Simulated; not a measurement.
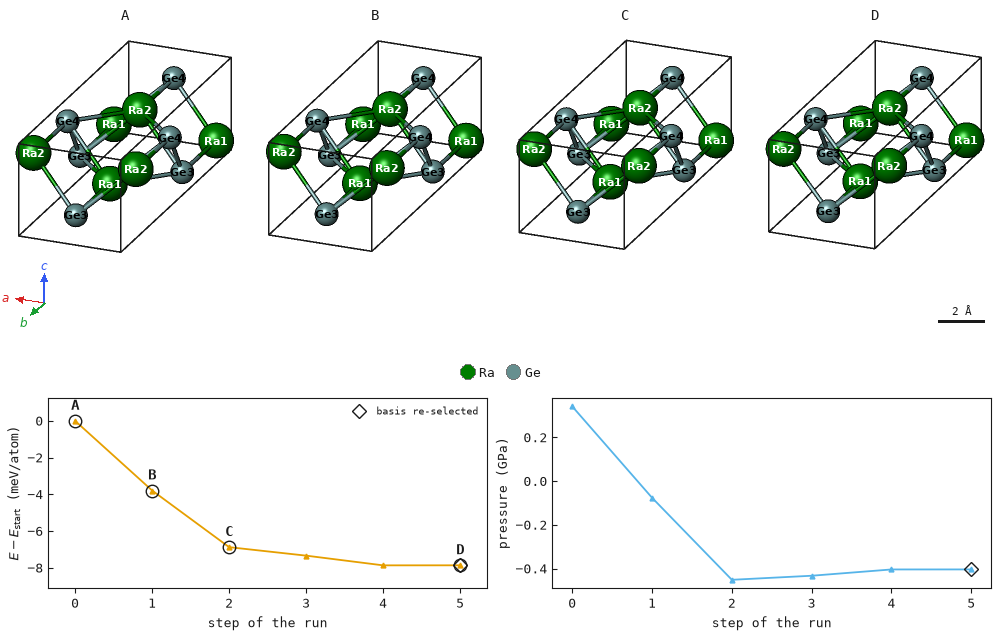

Frames of a relaxation of a crystal of RaGe (built on the CrB type) (coarse preliminary run), marked on the history of the run. A ball-and-stick model of the conventional cell (2 times the calculation's cell), seen from a free direction. Lengths and directions refer to the drawn axes.

Case: volume 35.001 Å^3/atom.

Computed with DFT PBEsol, scalar-relativistic, plane waves, PAW. Settings: plane-wave cutoff 600 eV; k-point mesh 4 × 4 × 4; occupations gaussian; smearing width 0.05 eV; no spin polarisation; cell relaxed at fixed volume; force threshold 0.04 eV/Å; at most 40 steps.

Q: What happens along the run?

A: The largest moves relative to the cell, 0.053 Å, are those of Ge3 and Ge4. Ge3 goes along −b. Largest moves by element: Ge 0.053 Å, Ra 0.033 Å. The drawn cell changes at constant volume: a 4.918 → 5.086 Å (+3.4 %), b 12.822 → 12.381 Å (−3.4 %), c 4.441 → 4.447 Å (+0.1 %). Among the contacts that change: Ra1–Ge3 3.958 → 3.735 Å, Ra1–Ge3 (another image) 3.473 → 3.535 Å, Ra1–Ge4 3.465 → 3.511 Å, Ge3–Ge4 2.646 → 2.680 Å. The space group stays Cmcm (No. 63). Over 4 accepted moves (5 points after the start) the energy falls by 7.9 meV per atom. Largest force component: 0.14 eV/Å at the start, 0.017 eV/Å at the end. The pressure goes from 0.34 to −0.40 GPa. At 1 point the geometry stayed and the basis and grid were re-selected for the new cell (energy shift of less than 0.05 meV per atom at most each time). From step 0 to 1: Ra atoms move most (0.03 Å), energy −3.8 meV per atom. From step 1 to 2: Ge atoms move most (0.03 Å), energy −3.1 meV per atom. From step 2 to 5: Ra atoms move most (0.02 Å), energy −1.0 meV per atom.

```tsv
step	E − E(0), meV/atom	largest force component, eV/Å	pressure, GPa	note
0	0.00	0.1390	0.34	
1	-3.79	0.0607	-0.08	
2	-6.88	0.0784	-0.45	
3	-7.34	0.0734	-0.43	
4	-7.87	0.0175	-0.40	
5	-7.86	0.0175	-0.40	same geometry, new basis
```

Timing: the PBEsol fixed-volume relaxation behind this (4 atoms in its input) needed 48 s on 4 threads (processor not recorded). The command was `dft run input.yaml --threads 4 --pin off --max-ram 4096MiB --backend cpu --events-out ev --progress --plain --runs-dir out`. The program was a development build.
